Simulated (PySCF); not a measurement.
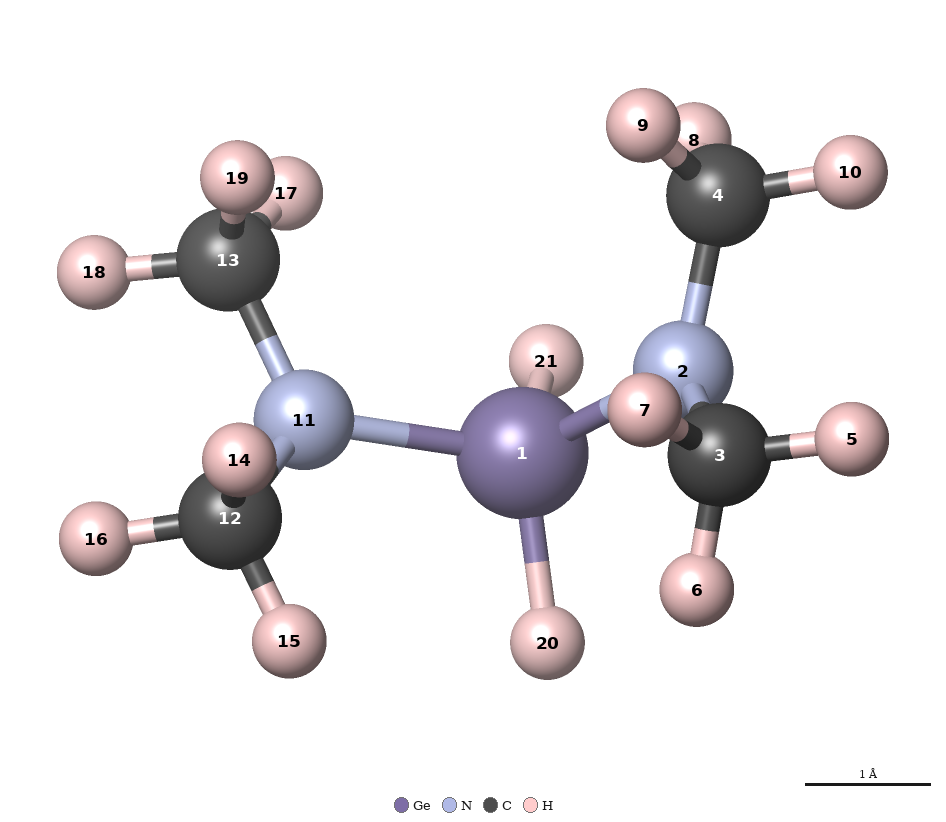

The atoms are numbered. The computed structure is the end point of a PBE0-D3(BJ)/def2-SVP optimisation. No frequency run is at hand to confirm it as a minimum.

List the bonds and their lengths. Leave out bonds to hydrogen.

```
   bond  length (Å)
 Ge1–N2       1.839
Ge1–N11       1.839
  N2–C3       1.438
  N2–C4       1.438
N11–C12       1.438
N11–C13       1.438
```

Run time: the PBE0-D3(BJ)/def2-SVP geometry optimisation behind this (21 atoms in its input) took 93 s of wall time on 2 threads of AMD EPYC 7B13, with a peak memory of 0.88 GiB. The host was shared with other jobs, which can slow a run.
